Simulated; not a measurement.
# Geometry relaxation, with input and output: CH4ClGa (charge +1)

- system: CH4ClGa, charge +1, multiplicity 2
- method: HF/STO-3G, UHF

The geometry was optimised with HF/STO-3G. Figures and captions count atoms from 1; the log counts them from 0 in places.

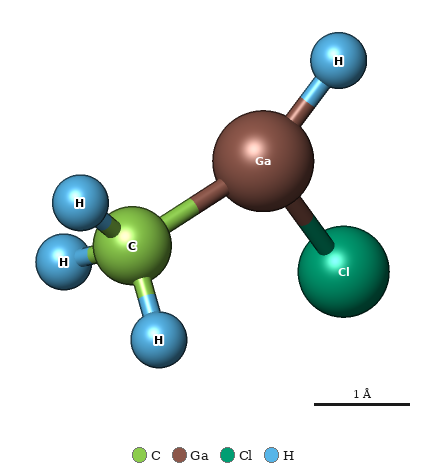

**Figure 1.** The input geometry (ball-and-stick view, seen at a tilt). Sticks mark near contacts. Bond lengths as drawn: Cl–Ga 2.15 Å, C–Ga 1.74 Å, C–H 1.08 Å and Ga–H 1.33 Å.

**Input**
```yaml
crystal:
  periodic: [false, false, false]
  atoms:
    - {symbol: C, position_ang: [-0.605527, 0.558631, -0.179953]}
    - {symbol: Ga, position_ang: [0.890178, -0.320745, -0.057338]}
    - {symbol: Cl, position_ang: [0.484680, -2.041232, 1.170277]}
    - {symbol: H, position_ang: [-0.575410, 1.461371, -0.769719]}
    - {symbol: H, position_ang: [-0.977310, 0.845878, 0.796492]}
    - {symbol: H, position_ang: [-1.392113, -0.054719, -0.603372]}
    - {symbol: H, position_ang: [2.175502, -0.449083, -0.356388]}
basis:
  gaussian:
    orbitals: STO-3G
total_charge: 1
magnetization:
  spin_polarized: true
  initial_magnetization: 1
hamiltonian:
  xc: hf
relax: {}
```

Run on 1 thread of Arm Neoverse V2, 112 GiB of memory available, shared host.

Run as:
```bash
dft run molecule.yaml --threads 1 --pin off --max-ram 3480MiB --events-out events.jsonl --progress --plain --runs-dir runs
```

**Output**
```
The last accepted step is kept in runs//last_step.txt (removed where the run ends without a failure and the disk answers)
Functional definition: HF
  name "HF"
  exchange = exact_x
  correlation = 0
432 factors; integrals over basis functions are off by at most 2.4e-5 eV
mean field evaluation 1: about -65166.1564 eV, gradient 3.2e1 eV
mean field evaluation 2: about -65166.1922 eV, gradient 3.2e1 eV
mean field evaluation 4: about -65172.8044 eV, gradient 3.7e0 eV
mean field evaluation 8: about -65173.1409 eV, gradient 2.8e-1 eV
mean field evaluation 16: about -65173.2003 eV, gradient 4.5e-4 eV
mean field evaluation 32: about -65173.1372 eV, gradient 1.5e-1 eV
mean field evaluation 64: about -65173.0520 eV, gradient 1.3e0 eV
mean field evaluation 96: about -65172.8951 eV, gradient 1.1e-1 eV
mean field evaluation 128: about -65173.0522 eV, gradient 1.9e-1 eV
mean field evaluation 160: about -65173.1530 eV, gradient 6.6e-2 eV
mean field -65173.20031460 eV, -2395.0709355798 hartree, gradient 3.5e-6 eV, S^2 0.752828; 3 other end points of the search recorded, 0 dependent functions left out
the calculation of the forces begins
reference -65173.20031460 eV, -2395.0709355798 hartree; 29, 28 occupied and 7, 8 virtual orbitals, 432 factors
relax step   1: F+E_penalty+E_count = -65173.20031460 eV  Δ(F+E_penalty+E_count) = +0.000e0 eV  max|allowed force component| = 5.346e0 eV/Å  Δτ_max = 0.0000 Å  (278 SCF iters, accepted)
these checks for a lower state are left out or cut short: starts, cluster_reference, orbital_swaps, neighbouring_geometries, increment
432 factors; integrals over basis functions are off by at most 3.6e-5 eV
mean field -65174.18669526 eV, -2395.1071844005 hartree, gradient 4.7e-6 eV, S^2 0.751001; 0 other end points of the search recorded, 0 dependent functions left out
the calculation of the forces begins
reference -65174.18669526 eV, -2395.1071844005 hartree; 29, 28 occupied and 7, 8 virtual orbitals, 432 factors
relax step   2: F+E_penalty+E_count = -65174.18669526 eV  Δ(F+E_penalty+E_count) = -9.864e-1 eV  max|allowed force component| = 2.089e0 eV/Å  Δτ_max = 0.1797 Å  (71 SCF iters, accepted)
these checks for a lower state are left out or cut short: starts, cluster_reference, orbital_swaps, neighbouring_geometries, increment
432 factors; integrals over basis functions are off by at most 6.0e-5 eV
mean field evaluation 192: about -65174.4249 eV, gradient 2.0e-6 eV
mean field -65174.42490701 eV, -2395.1159385209 hartree, gradient 2.0e-6 eV, S^2 0.750639; 0 other end points of the search recorded, 0 dependent functions left out
the calculation of the forces begins
reference -65174.42490701 eV, -2395.1159385209 hartree; 29, 28 occupied and 7, 8 virtual orbitals, 432 factors
relax step   3: F+E_penalty+E_count = -65174.42490701 eV  Δ(F+E_penalty+E_count) = -2.382e-1 eV  max|allowed force component| = 1.224e0 eV/Å  Δτ_max = 0.1952 Å  (100 SCF iters, accepted)
these checks for a lower state are left out or cut short: starts, cluster_reference, orbital_swaps, neighbouring_geometries, increment
432 factors; integrals over basis functions are off by at most 5.0e-5 eV
mean field -65174.43870708 eV, -2395.1164456641 hartree, gradient 4.9e-7 eV, S^2 0.750784; 0 other end points of the search recorded, 0 dependent functions left out
the calculation of the forces begins
reference -65174.43870708 eV, -2395.1164456641 hartree; 29, 28 occupied and 7, 8 virtual orbitals, 432 factors
relax step   4: F+E_penalty+E_count = -65174.43870708 eV  Δ(F+E_penalty+E_count) = -1.380e-2 eV  max|allowed force component| = 4.681e-1 eV/Å  Δτ_max = 0.1999 Å  (113 SCF iters, accepted)
these checks for a lower state are left out or cut short: starts, cluster_reference, orbital_swaps, neighbouring_geometries, increment
432 factors; integrals over basis functions are off by at most 4.9e-5 eV
mean field -65174.48177981 eV, -2395.1180285576 hartree, gradient 7.4e-8 eV, S^2 0.750705; 0 other end points of the search recorded, 0 dependent functions left out
the calculation of the forces begins
reference -65174.48177981 eV, -2395.1180285576 hartree; 29, 28 occupied and 7, 8 virtual orbitals, 432 factors
relax step   5: F+E_penalty+E_count = -65174.48177981 eV  Δ(F+E_penalty+E_count) = -4.307e-2 eV  max|allowed force component| = 3.069e-1 eV/Å  Δτ_max = 0.1248 Å  (116 SCF iters, accepted)
these checks for a lower state are left out or cut short: starts, cluster_reference, orbital_swaps, neighbouring_geometries, increment
432 factors; integrals over basis functions are off by at most 5.0e-5 eV
mean field evaluation 224: about -65174.4841 eV, gradient 7.4e-4 eV
mean field -65174.48413457 eV, -2395.1181150934 hartree, gradient 8.8e-8 eV, S^2 0.750660; 0 other end points of the search recorded, 0 dependent functions left out
the calculation of the forces begins
reference -65174.48413457 eV, -2395.1181150934 hartree; 29, 28 occupied and 7, 8 virtual orbitals, 432 factors
relax step   6: F+E_penalty+E_count = -65174.48413457 eV  Δ(F+E_penalty+E_count) = -2.355e-3 eV  max|allowed force component| = 1.499e-1 eV/Å  Δτ_max = 0.0365 Å  (115 SCF iters, accepted)
these checks for a lower state are left out or cut short: starts, cluster_reference, orbital_swaps, neighbouring_geometries, increment
432 factors; integrals over basis functions are off by at most 5.0e-5 eV
mean field -65174.48679449 eV, -2395.1182128438 hartree, gradient 3.8e-6 eV, S^2 0.750689; 0 other end points of the search recorded, 0 dependent functions left out
the calculation of the forces begins
reference -65174.48679449 eV, -2395.1182128438 hartree; 29, 28 occupied and 7, 8 virtual orbitals, 432 factors
relax step   7: F+E_penalty+E_count = -65174.48679449 eV  Δ(F+E_penalty+E_count) = -2.660e-3 eV  max|allowed force component| = 2.367e-2 eV/Å  Δτ_max = 0.0368 Å  (69 SCF iters, accepted)
these checks for a lower state are left out or cut short: starts, cluster_reference, orbital_swaps, neighbouring_geometries, increment
432 factors; integrals over basis functions are off by at most 5.0e-5 eV
mean field -65174.48682411 eV, -2395.1182139321 hartree, gradient 5.3e-8 eV, S^2 0.750687; 0 other end points of the search recorded, 0 dependent functions left out
the calculation of the forces begins
reference -65174.48682411 eV, -2395.1182139321 hartree; 29, 28 occupied and 7, 8 virtual orbitals, 432 factors
relax step   8: F+E_penalty+E_count = -65174.48682411 eV  Δ(F+E_penalty+E_count) = -2.961e-5 eV  max|allowed force component| = 3.708e-3 eV/Å  Δτ_max = 0.0029 Å  (115 SCF iters, accepted)
432 factors; integrals over basis functions are off by at most 5.0e-5 eV
mean field evaluation 256: about -65174.4868 eV, gradient 4.0e-5 eV
mean field evaluation 288: about -65174.4605 eV, gradient 5.4e-2 eV
mean field evaluation 320: about -65174.3863 eV, gradient 2.1e-1 eV
mean field evaluation 352: about -65174.2498 eV, gradient 1.4e0 eV
mean field evaluation 384: about -65174.4386 eV, gradient 3.0e-1 eV
```

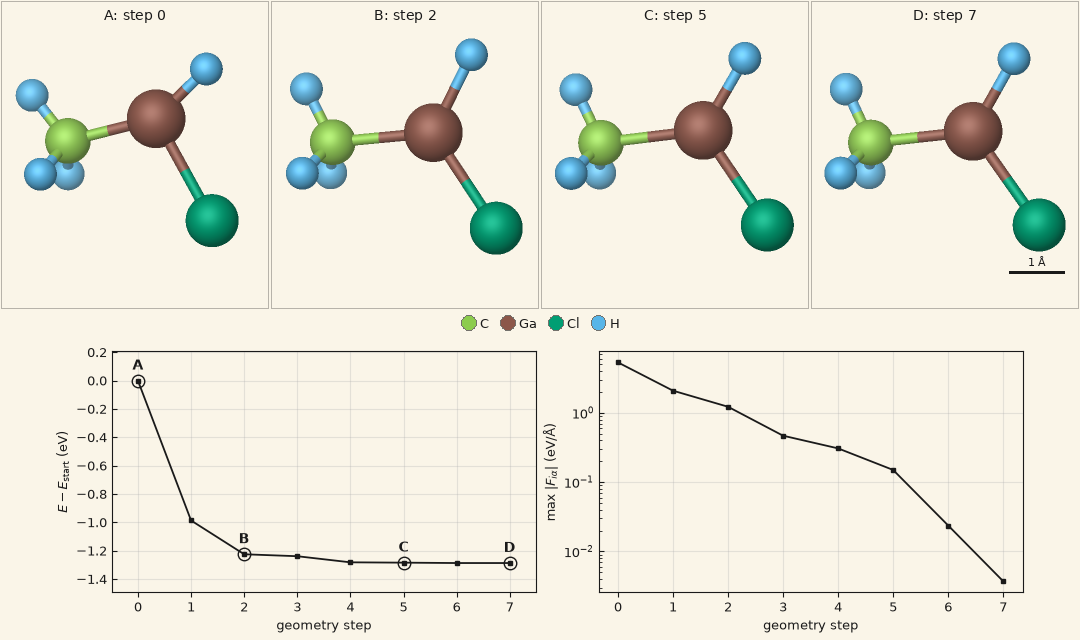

**Figure 2.** Frames of the relaxation (ball-and-stick view, seen at a tilt) above the curves, on which the letters mark them (the first geometry is step 0 here and step 1 in the log).

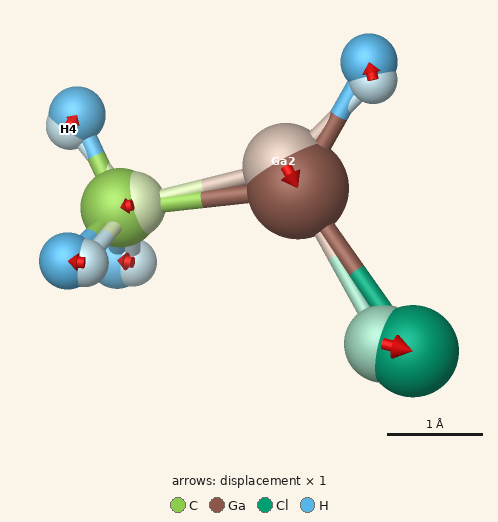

**Figure 3.** Start (faint) and end (solid) with the displacements as red arrows, at true length (ball-and-stick view, seen at a tilt). The two geometries are laid on each other by the best rigid fit. Cl3 moves most after the best rigid fit: 0.34 Å. Largest moves by element: Cl 0.34 Å, Ga 0.27 Å, H 0.19 Å, C 0.14 Å. Among the contacts that change: C1–Ga2 1.739 → 1.970 Å, Ga2–H7 1.326 → 1.544 Å, Ga2–Cl3 2.152 → 2.131 Å, C1–H4 1.079 → 1.085 Å. Among the angles that change: C1–Ga2–H7 150.1° → 126.5°, C1–Ga2–Cl3 106.4° → 120.4°, Cl3–Ga2–H7 103.5° → 113.0°. The energy falls by 1.287 eV in 7 geometry steps. Largest force component: 5.3 eV/Å at the start, 0.0037 eV/Å at the end. (Atoms are counted from 1 in the order of the input.)

```
mean field -65174.48682411 eV, -2395.1182139321 hartree, gradient 1.5e-6 eV, S^2 0.750687; 4 other end points of the search recorded, 0 dependent functions left out
the calculation of the forces begins
reference -65174.48682411 eV, -2395.1182139321 hartree; 29, 28 occupied and 7, 8 virtual orbitals, 432 factors
Total energy: -65174.48682411 eV, -2395.1182139321 hartree
Atom 0 at    -0.722628     0.630274    -0.191388 Å, force    -0.000006    -0.000033    -0.000913 eV/Å
Atom 1 at     0.839925    -0.535333     0.095270 Å, force    -0.002043    -0.002341     0.003708 eV/Å
Atom 2 at     0.669218    -2.297928     1.280984 Å, force     0.000692     0.002734    -0.002318 eV/Å
Atom 3 at    -0.444421     1.472587    -0.815673 Å, force    -0.000997    -0.000010     0.000261 eV/Å
Atom 4 at    -1.088904     0.988065     0.767693 Å, force     0.000999    -0.000014     0.000146 eV/Å
Atom 5 at    -1.515455     0.062163    -0.671696 Å, force     0.000623     0.000087    -0.000416 eV/Å
Atom 6 at     2.262264    -0.319727    -0.465191 Å, force     0.000732    -0.000424    -0.000468 eV/Å
Dipole moment:     0.017663     0.684504    -0.446160 e Å
```

**Trajectory as extended XYZ (Å, eV, eV/Å), 8 frames, from step=1 to step=8**
```
7
Properties=species:S:1:pos:R:3:forces:R:3 step=1 energy=-65173.20032
C    -0.6055    0.5586   -0.1800   -3.1727   2.9617  -0.9653
Ga    0.8902   -0.3207   -0.0573   -2.3027  -3.2761   2.7921
Cl    0.4847   -2.0412    1.1703    0.2409   0.0428  -0.0986
H    -0.5754    1.4614   -0.7697   -0.0551   0.2106  -0.1188
H    -0.9773    0.8459    0.7965    0.0210   0.0120   0.2382
H    -1.3921   -0.0547   -0.6034   -0.0779  -0.2046  -0.0974
H     2.1755   -0.4491   -0.3564    5.3465   0.2536  -1.7502
7
Properties=species:S:1:pos:R:3:forces:R:3 step=2 energy=-65174.18669
C    -0.6465    0.5982   -0.1933   -2.0890   1.5744  -0.3947
Ga    0.8506   -0.4252    0.0213   -0.0635  -1.8795   1.2298
Cl    0.5825   -2.1795    1.2305    0.0282   0.1753  -0.1215
H    -0.5536    1.4946   -0.7974    0.2994  -0.1230  -0.0096
H    -1.0310    0.9112    0.7756    0.1055  -0.0326   0.0674
H    -1.4480    0.0062   -0.6314    0.0748  -0.0987  -0.0359
H     2.2458   -0.4054   -0.4053    1.6445   0.3842  -0.7355
7
Properties=species:S:1:pos:R:3:forces:R:3 step=3 energy=-65174.42491
C    -0.6927    0.6102   -0.1874   -0.5410   0.6048  -0.2281
Ga    0.8281   -0.5502    0.1085    1.2243   0.3266  -0.5737
Cl    0.5931   -2.2927    1.3001    0.0839  -0.1216   0.0534
H    -0.4389    1.4723   -0.8171   -0.0227  -0.5344   0.3504
H    -1.0685    0.9648    0.7728    0.0204  -0.0095  -0.1415
H    -1.4937    0.0422   -0.6615    0.0768   0.1112   0.0470
H     2.2726   -0.2465   -0.5154   -0.8418  -0.3771   0.4924
7
Properties=species:S:1:pos:R:3:forces:R:3 step=4 energy=-65174.43871
C    -0.7516    0.6303   -0.1827    0.0745  -0.0654   0.0200
Ga    0.8136   -0.5485    0.1119   -0.0773  -0.1573   0.1250
Cl    0.7862   -2.3340    1.2692   -0.1494  -0.0466   0.0744
H    -0.3769    1.4247   -0.8050   -0.1239   0.4681  -0.2647
H    -1.1451    1.0463    0.7403    0.2240  -0.0962   0.1783
H    -1.5687    0.1256   -0.6901    0.1502  -0.2519  -0.0658
H     2.2424   -0.3443   -0.4436   -0.0980   0.1494  -0.0671
7
Properties=species:S:1:pos:R:3:forces:R:3 step=5 energy=-65174.48178
C    -0.7138    0.6336   -0.1961   -0.2612   0.1692  -0.0291
Ga    0.8386   -0.5337    0.0949    0.0253  -0.0859   0.0471
Cl    0.6667   -2.3011    1.2836   -0.0082   0.1075  -0.0666
H    -0.4582    1.4904   -0.8231    0.0128  -0.3069   0.1940
H    -1.0821    0.9797    0.7702    0.0432   0.0018  -0.1380
H    -1.5083    0.0545   -0.6680    0.0909   0.1064   0.0265
H     2.2571   -0.3233   -0.4615    0.0972   0.0079  -0.0338
7
Properties=species:S:1:pos:R:3:forces:R:3 step=6 energy=-65174.48413
C    -0.7241    0.6262   -0.1884    0.1093   0.0200  -0.0485
Ga    0.8515   -0.5265    0.0856   -0.0858   0.0672  -0.0127
Cl    0.6436   -2.2745    1.2737    0.0306  -0.1499   0.0864
H    -0.4531    1.4704   -0.8116   -0.0345   0.0535  -0.0244
H    -1.0845    0.9792    0.7745   -0.0193  -0.0093   0.0011
H    -1.5121    0.0514   -0.6682   -0.0157   0.0015   0.0154
H     2.2788   -0.3261   -0.4658    0.0155   0.0170  -0.0172
7
Properties=species:S:1:pos:R:3:forces:R:3 step=7 energy=-65174.48679
C    -0.7233    0.6313   -0.1919    0.0019  -0.0237   0.0157
Ga    0.8402   -0.5353    0.0955   -0.0062   0.0092  -0.0054
Cl    0.6708   -2.2983    1.2807   -0.0040   0.0018   0.0003
H    -0.4461    1.4738   -0.8160    0.0086   0.0062  -0.0064
H    -1.0892    0.9884    0.7678    0.0001  -0.0002  -0.0046
H    -1.5158    0.0623   -0.6719    0.0025   0.0029   0.0017
H     2.2634   -0.3221   -0.4641   -0.0028   0.0038  -0.0013
7
Properties=species:S:1:pos:R:3:forces:R:3 step=8 energy=-65174.48682
C    -0.7226    0.6303   -0.1914    0.0000   0.0000  -0.0009
Ga    0.8399   -0.5353    0.0953   -0.0020  -0.0023   0.0037
Cl    0.6692   -2.2979    1.2810    0.0007   0.0027  -0.0023
H    -0.4444    1.4726   -0.8157   -0.0010   0.0000   0.0003
H    -1.0889    0.9881    0.7677    0.0010   0.0000   0.0001
H    -1.5155    0.0622   -0.6717    0.0006   0.0001  -0.0004
H     2.2623   -0.3197   -0.4652    0.0007  -0.0004  -0.0005
```

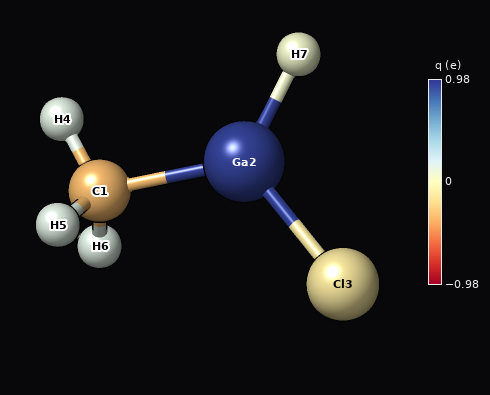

**Figure 4.** Mulliken charges, as the colour of each atom (ball-and-stick view, seen at a tilt; atoms are numbered from 1 in the order of the input; Mulliken charges depend strongly on the basis). By element: C −0.32, Ga +0.93, Cl −0.11 and H +0.06 to +0.15 e.

**Results in brief**

| quantity | value |
| --- | --- |
| outcome | converged |
| total energy | −2395.118214 hartree |
| basis functions | 36 |
| largest force | 0.005 eV/Å |
| ⟨S²⟩ | 0.751 |
| SCF solution under orbital rotations | stable |
| wall time | 12 s |
| peak memory | 0.11 GiB |
